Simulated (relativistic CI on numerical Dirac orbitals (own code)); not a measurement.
**Fe³⁺: relativistic CI calculation**

System: Fe³⁺.
Method: Dirac-Coulomb-Breit CI, KLI orbitals optimised for each configuration, model QED (radiative potential, 1s self-energy scaled to tabulated hydrogen-like ionisation energies), valence Slater integrals scaled by 0.8, multiplet model of photoemission in the sudden approximation in a parametric crystal field (relativistic CI on numerical Dirac orbitals, in-house).

**The input**
```
atom Fe  Z=26  charge=3  electrons=23
nucleus A=56  rms_radius_fm=3.7377
hamiltonian dirac-coulomb  breit=on  qed=on  c_scale=1
orbitals kli  potential=per-configuration
slater_scale 0.8
correlation none
mixing on
configurations
  [Ar] 3d5
  [Ne] 3s 3p6 3d5
end
photoemission 3s T=300 lorentz=2.1 gauss=0.6
crystal_field D3d 10Dq=18700 Dsigma=-1200 Dtau=110
```

The program writes its results to a structured record and prints no log; tables and figures of this report are taken from that record.

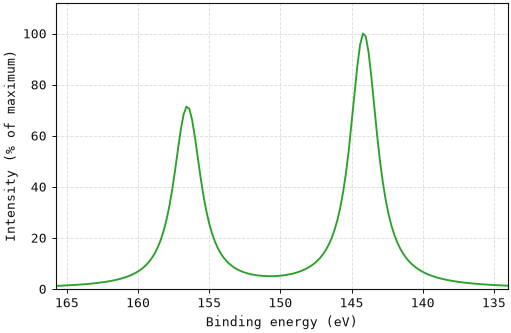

**Figure 1.** 3s photoemission of Fe³⁺, [Ar] 3d⁵, in a field of D3d symmetry with 10Dq = 18,700, Dσ = −1,200, Dτ = 110 cm⁻¹. Multiplet model: relativistic Dirac–Coulomb–Breit theory, one configuration a step, Slater integrals scaled by 0.8, 300 K, Voigt broadening (Lorentzian 2.1 eV, Gaussian 0.6 eV full widths), computed with a radial Dirac CI code. The main maxima lie at 144.1 eV (100) and 156.5 eV (71), heights in % of the largest; the centroid is at 149.3 eV. The ground state has S = 2.50.

**Key numbers**

- outcome: converged
- hardware: 1 CPU thread, shared host

**Notes**

To bear in mind: free-ion energies without screening by ligands, so binding energies differ from solids by tens of eV; the exchange splitting of an s hole is too large without intra-shell correlation.
